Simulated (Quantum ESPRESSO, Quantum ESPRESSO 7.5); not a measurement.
# Complex bands of TlBr (caesium chloride type) under compression and tension

Aim: the equilibrium lattice constant of TlBr (caesium chloride type), and how gap and tunnelling decay along [001] change around it.

Program: Quantum ESPRESSO 7.5. Level of theory: plane-wave DFT, PBE, GBRV ultrasoft pseudopotentials. Results are calculated unless marked as measured.

## (1) Set-up

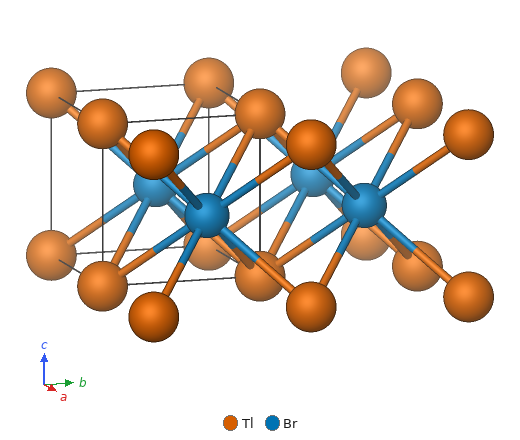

Start, viewed from the side, with the c axis up; thallium orange, bromine blue. 2×2×1 cells are drawn. Some periodic images of atoms are drawn too.

## (2) SCF with pw.x, a = 3.892 Å

pwcond needs a cell whose third axis lies along the current and stands perpendicular to the other two.

File a0.scf.in:

```
&control
  prefix = 'a0.scf'
  outdir = './out'
  pseudo_dir = './pseudo'
  calculation = 'scf'
  tprnfor = .true.
/
&system
  ibrav = 0
  nat = 2
  ntyp = 2
  ecutwfc = 40
  ecutrho = 200
  occupations = 'fixed'
  nbnd = 14
/
&electrons
  conv_thr = 1e-09
  mixing_beta = 0.6
  electron_maxstep = 120
/
ATOMIC_SPECIES
  Tl  204.3800  tl_pbe_v1.2.uspp.F.UPF
  Br  79.9040  br_pbe_v1.4.uspp.F.UPF
CELL_PARAMETERS angstrom
  3.89200000000000 0.00000000000000 0.00000000000000
  0.00000000000000 3.89200000000000 0.00000000000000
  0.00000000000000 0.00000000000000 3.89200000000000
ATOMIC_POSITIONS crystal
  Tl  0.000000000000 0.000000000000 0.000000000000
  Br  0.500000000000 0.500000000000 0.500000000000
K_POINTS automatic
  6 6 6 0 0 0
```

The run is started by

```bash
$ OMP_NUM_THREADS=1 mpirun -n 2 pw.x -nk 2 -in a0.scf.in > a0.scf.out
```

The program printed:

```text
Program PWSCF v.7.5 starts
[citation notice left out]

     Parallel version (MPI & OpenMP), running on       2 processor cores
     Number of MPI processes:                 2
     Threads/MPI process:                     1

     MPI processes distributed on     1 nodes
[...]
Current dimensions of program PWSCF are:
     Max number of different atomic species (ntypx) = 10
     Max number of k-points (npk) =  40000
     Max angular momentum in pseudopotentials (lmaxx) =  4
     Message from routine setup:
     using ibrav=0 with symmetry is DISCOURAGED, use correct ibrav instead

     K-points division:     npool     =       2
     Subspace diagonalization in iterative solution of the eigenvalue problem:
     a serial algorithm will be used

     G-vector sticks info
     --------------------
     sticks:   dense  smooth     PW     G-vecs:    dense   smooth      PW
     Sum         869     681    221                19093    13613    2373

     Using Slab Decomposition

     bravais-lattice index     =            0
     lattice parameter (alat)  =       7.3548  a.u.
     unit-cell volume          =     397.8461 (a.u.)^3
     number of atoms/cell      =            2
     number of atomic types    =            2
     number of electrons       =        20.00
     number of Kohn-Sham states=           14
     kinetic-energy cutoff     =      40.0000  Ry
     charge density cutoff     =     200.0000  Ry
     scf convergence threshold =      1.0E-09
     mixing beta               =       0.6000
     number of iterations used =            8  plain     mixing
     Exchange-correlation=  SLA  PW   PBX  PBC
                           (   1   4   3   4   0   0   0)

     celldm(1)=   7.354814  celldm(2)=   0.000000  celldm(3)=   0.000000
     celldm(4)=   0.000000  celldm(5)=   0.000000  celldm(6)=   0.000000

     crystal axes: (cart. coord. in units of alat)
               a(1) = (   1.000000   0.000000   0.000000 )
               a(2) = (   0.000000   1.000000   0.000000 )
               a(3) = (   0.000000   0.000000   1.000000 )

     reciprocal axes: (cart. coord. in units 2 pi/alat)
               b(1) = (  1.000000  0.000000  0.000000 )
               b(2) = (  0.000000  1.000000  0.000000 )
               b(3) = (  0.000000  0.000000  1.000000 )

     PseudoPot. # 1 for Tl read from file:
     ./pseudo/tl_pbe_v1.2.uspp.F.UPF
     Pseudo is Ultrasoft + core correction, Zval = 13.0
     Generated by new atomic code, or converted to UPF format
     Using radial grid of  899 points,  6 beta functions with:
                l(1) =   0
                l(2) =   0
                l(3) =   1
                l(4) =   1
                l(5) =   2
                l(6) =   2
     Q(r) pseudized with  6 coefficients,  rinner =    1.100   1.100   1.100
                                                       1.100   1.100

     PseudoPot. # 2 for Br read from file:
     ./pseudo/br_pbe_v1.4.uspp.F.UPF
     Pseudo is Ultrasoft + core correction, Zval =  7.0
     Generated by new atomic code, or converted to UPF format
     Using radial grid of  879 points,  6 beta functions with:
                l(1) =   0
                l(2) =   0
                l(3) =   1
                l(4) =   1
                l(5) =   2
                l(6) =   2
     Q(r) pseudized with  8 coefficients,  rinner =    1.100   1.100   1.100
                                                       1.100   1.100

     atomic species   valence    mass     pseudopotential
     Tl               13.00   204.38000     Tl( 1.00)
     Br                7.00    79.90400     Br( 1.00)

     48 Sym. Ops., with inversion, found

   Cartesian axes

     site n.     atom                  positions (alat units)
         1        Tl     tau(   1) = (   0.0000000   0.0000000   0.0000000  )
         2        Br     tau(   2) = (   0.5000000   0.5000000   0.5000000  )

     number of k points=    20
                       cart. coord. in units 2pi/alat
        k(    1) = (   0.0000000   0.0000000   0.0000000), wk =   0.0092593
        k(    2) = (   0.0000000   0.0000000   0.1666667), wk =   0.0555556
        k(    3) = (   0.0000000   0.0000000   0.3333333), wk =   0.0555556
        k(    4) = (   0.0000000   0.0000000  -0.5000000), wk =   0.0277778
        k(    5) = (   0.0000000   0.1666667   0.1666667), wk =   0.1111111
        k(    6) = (   0.0000000   0.1666667   0.3333333), wk =   0.2222222
        k(    7) = (   0.0000000   0.1666667  -0.5000000), wk =   0.1111111
        k(    8) = (   0.0000000   0.3333333   0.3333333), wk =   0.1111111
        k(    9) = (   0.0000000   0.3333333  -0.5000000), wk =   0.1111111
        k(   10) = (   0.0000000  -0.5000000  -0.5000000), wk =   0.0277778
[...]
k(   20) = (  -0.5000000  -0.5000000  -0.5000000), wk =   0.0092593

     Dense  grid:    19093 G-vectors     FFT dimensions: (  36,  36,  36)

     Smooth grid:    13613 G-vectors     FFT dimensions: (  30,  30,  30)

     Estimated max dynamical RAM per process >      46.27 MB

     Estimated total dynamical RAM >      87.88 MB

     Check: negative core charge=   -0.000006

     Initial potential from superposition of free atoms

     starting charge      19.9951, renormalised to      20.0000

     negative rho (up, down):  5.300E-02 0.000E+00
     Starting wfcs are   13 randomized atomic wfcs +    1 random wfcs

     total cpu time spent up to now is        1.0 secs

     per-process dynamical memory:    45.3 Mb

     Self-consistent Calculation

     iteration #  1     ecut=    40.00 Ry     beta= 0.60
     Davidson diagonalization with overlap
     ethr =  1.00E-02,  avg # of iterations =  5.0

     Threshold (ethr) on eigenvalues was too large:
     Diagonalizing with lowered threshold

     Davidson diagonalization with overlap
     ethr =  2.41E-04,  avg # of iterations =  4.0

     negative rho (up, down):  5.264E-02 0.000E+00

     total cpu time spent up to now is        1.6 secs

     total energy              =    -191.91328171 Ry
     estimated scf accuracy    <       0.04792834 Ry

     iteration #  2     ecut=    40.00 Ry     beta= 0.60
[...]
negative rho (up, down):  5.251E-02 0.000E+00

[...]
total energy              =    -191.92741861 Ry
     estimated scf accuracy    <       0.00820387 Ry

     iteration #  3     ecut=    40.00 Ry     beta= 0.60
[...]
negative rho (up, down):  5.230E-02 0.000E+00

[...]
total energy              =    -191.92911200 Ry
     estimated scf accuracy    <       0.00027192 Ry

     iteration #  4     ecut=    40.00 Ry     beta= 0.60
[...]
negative rho (up, down):  5.226E-02 0.000E+00

[...]
total energy              =    -191.92917288 Ry
     estimated scf accuracy    <       0.00001817 Ry

     iteration #  5     ecut=    40.00 Ry     beta= 0.60
[...]
negative rho (up, down):  5.223E-02 0.000E+00

[...]
total energy              =    -191.92917578 Ry
     estimated scf accuracy    <       0.00000235 Ry

     iteration #  6     ecut=    40.00 Ry     beta= 0.60
[...]
negative rho (up, down):  5.224E-02 0.000E+00

[...]
total energy              =    -191.92917710 Ry
     estimated scf accuracy    <       0.00000217 Ry

     iteration #  7     ecut=    40.00 Ry     beta= 0.60
[...]
negative rho (up, down):  5.224E-02 0.000E+00

[...]
total energy              =    -191.92917716 Ry
     estimated scf accuracy    <       0.00000026 Ry

     iteration #  8     ecut=    40.00 Ry     beta= 0.60
[...]
negative rho (up, down):  5.224E-02 0.000E+00

[...]
total energy              =    -191.92917728 Ry
     estimated scf accuracy    <       0.00000002 Ry

     iteration #  9     ecut=    40.00 Ry     beta= 0.60
[...]
negative rho (up, down):  5.224E-02 0.000E+00

[...]
total energy              =    -191.92917728 Ry
     estimated scf accuracy    <          4.3E-09 Ry

     iteration # 10     ecut=    40.00 Ry     beta= 0.60
[...]
negative rho (up, down):  5.224E-02 0.000E+00

[...]
End of self-consistent calculation

          k = 0.0000 0.0000 0.0000 (  1743 PWs)   bands (ev):

    -7.9130  -4.0186  -4.0186  -3.8033  -3.8033  -3.8033   1.4215   4.6355
     4.6355   4.6355  13.0734  13.7050  13.7050  13.7050

          k = 0.0000 0.0000 0.1667 (  1723 PWs)   bands (ev):

    -7.8435  -4.0151  -3.9783  -3.8226  -3.8226  -3.8013   1.1099   4.7679
     4.7679   4.8551  11.5182  13.2375  13.2545  13.2545

          k = 0.0000 0.0000 0.3333 (  1727 PWs)   bands (ev):

    -7.6962  -4.0077  -3.9034  -3.8615  -3.8615  -3.7983   0.5375   5.0566
     5.0566   5.5292   9.2518  12.3915  12.3915  13.6703

          k = 0.0000 0.0000-0.5000 (  1686 PWs)   bands (ev):

    -7.6177  -4.0035  -3.8799  -3.8799  -3.8677  -3.7964   0.2720   5.2161
     5.2161   6.2535   7.9246  11.9751  11.9751  13.9950

          k = 0.0000 0.1667 0.1667 (  1715 PWs)   bands (ev):

    -7.7818  -3.9940  -3.9540  -3.8345  -3.8234  -3.8165   1.0174   4.1174
     4.8766   5.5404  10.8978  12.1650  13.0594  14.0497

          k = 0.0000 0.1667 0.3333 (  1711 PWs)   bands (ev):

    -7.6524  -3.9810  -3.8809  -3.8569  -3.8546  -3.8141   0.7178   4.0631
     5.1093   5.8250   9.3921  11.8415  12.5715  14.4305

[...]
highest occupied, lowest unoccupied level (ev):     6.2535    7.9246

!    total energy              =    -191.92917728 Ry
     estimated scf accuracy    <          4.1E-10 Ry

     The total energy is the sum of the following terms:
     one-electron contribution =     -27.11180434 Ry
     hartree contribution      =      27.37335430 Ry
     xc contribution           =     -88.24748825 Ry
     ewald contribution        =    -103.94323899 Ry

     convergence has been achieved in  10 iterations

     negative rho (up, down):  5.224E-02 0.000E+00

     Forces acting on atoms (cartesian axes, Ry/au):

     atom    1 type  1   force =     0.00000000    0.00000000    0.00000000
     atom    2 type  2   force =     0.00000000    0.00000000    0.00000000

     Total force =     0.000000     Total SCF correction =     0.000000

[...]
=------------------------------------------------------------------------------=
   JOB DONE.
=------------------------------------------------------------------------------=
```

The job ended after 5.1 s (2 MPI ranks of Intel Xeon Platinum 8375C at 2.90GHz (Ice Lake), shared host; peak memory 0.18 GiB).

Read from the output:

```
free energy                          : -2611.3295 eV
valence top, on the run's zero       : 6.254 eV
conduction bottom, on the run's zero : 7.925 eV
gap by band count                    : 1.671 eV
```

(Part 1 of 4 ends here.)

[Logs are printed without paths, hosts, clocks, repeated set-up lines and the standing remarks that a program may print on its own settings, such as how far it seeks lower states.]

[Hosts, paths, dates, database ids (printed as entryN), source tags and the programs' standing remarks are cut or masked in the printed files.]

[Maps of the electrostatic potential energy from the unnamed code leave out the sawtooth potential of an applied field or a dipole correction, so their vacuum need not be flat; planar profiles and work functions include it.]
